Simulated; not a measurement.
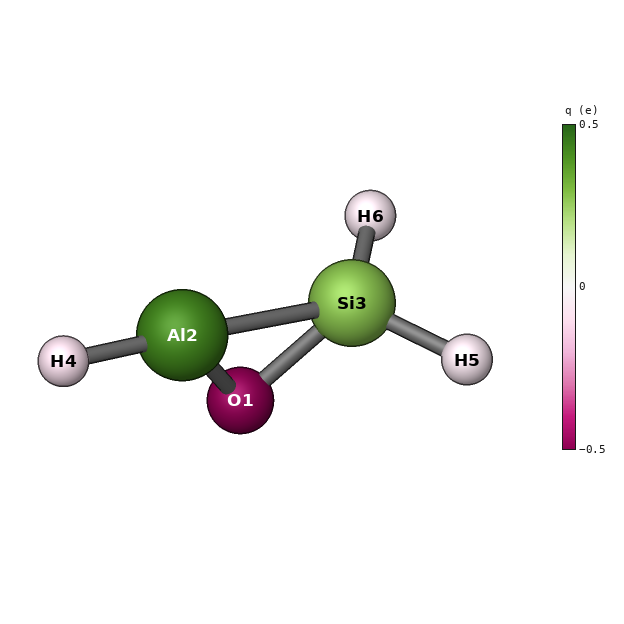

Atoms are coloured by their Mulliken charges. The geometry was computed by an optimisation with PBE-D4/def2-SVP. No frequency run is at hand to confirm it as a minimum. Method: RKS PBE-D4/def2-SVP.

Q: Which atom carries the highest charge (most positive or least negative)?

A: Al2 (0.42 e).

Q: And the lowest?

A: O1 (−0.49 e).

Give the Mulliken charges atom by atom.

```
atom  value (e)
  O1      −0.49
 Al2       0.42
 Si3       0.27
  H4      −0.09
  H5      −0.06
  H6      −0.06
```

Mulliken values depend strongly on the basis set and can even reverse the polarity of a bond.

Cost: the run behind this (6 atoms in its input) needed 8 s of wall time on 2 threads of Arm Neoverse V2. The host was shared, so the time is rough. The program was a development build.
